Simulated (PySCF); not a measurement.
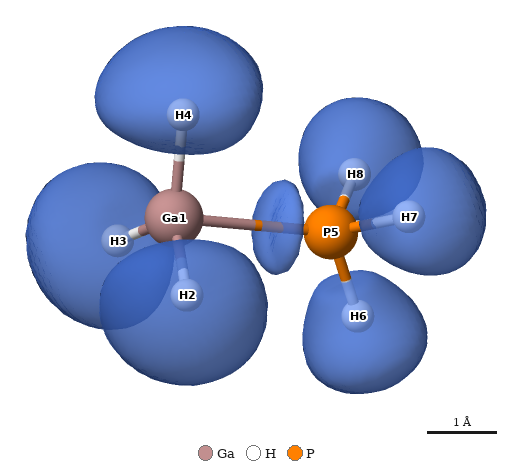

*GaH$_{6}$P. Isosurface of the electron localisation function at 0.9 (blue), seen at a tilt. Core shells and regions of very low density are left out.*

Geometry: PBE0-D3(BJ)/def2-TZVPD.

Level of theory: wB97M-D3(BJ)/def2-TZVPD, SCF density, gas phase in PySCF.

| atom | x (Å) | y (Å) | z (Å) |
| --- | --- | --- | --- |
| Ga | -0.0839 | 0.0668 | 0.3344 |
| H | -0.0126 | 1.4608 | -0.3994 |
| H | -1.2954 | -0.8917 | 0.0185 |
| H | 1.2467 | -0.5599 | 0.9022 |
| P | -0.9610 | 0.9403 | 2.5320 |
| H | -2.1939 | 1.6246 | 2.5614 |
| H | -0.1924 | 1.8777 | 3.2530 |
| H | -1.2089 | 0.0327 | 3.5828 |

Question: What do the ELF domains correspond to?

Answer: At this value the surface marks out six regions around hydrogen nuclei and one lobe of the valence shell of P pointing towards Ga (polar bonds).

Values along some short contacts:
Ga–P (2.52 Å): the ELF peaks at about 1 in the valence shell of P, 0.9 Å from its nucleus, and is about 0.70 at the midpoint. P–H (1.41 Å): the ELF climbs to about 1 towards the hydrogen, as it does in any bond to H.

The PySCF run behind this (8 atoms in its input) needed 19 s of wall time on one thread of Arm Neoverse V2, with a peak memory of 0.78 GiB. The host was shared, so the time is rough.
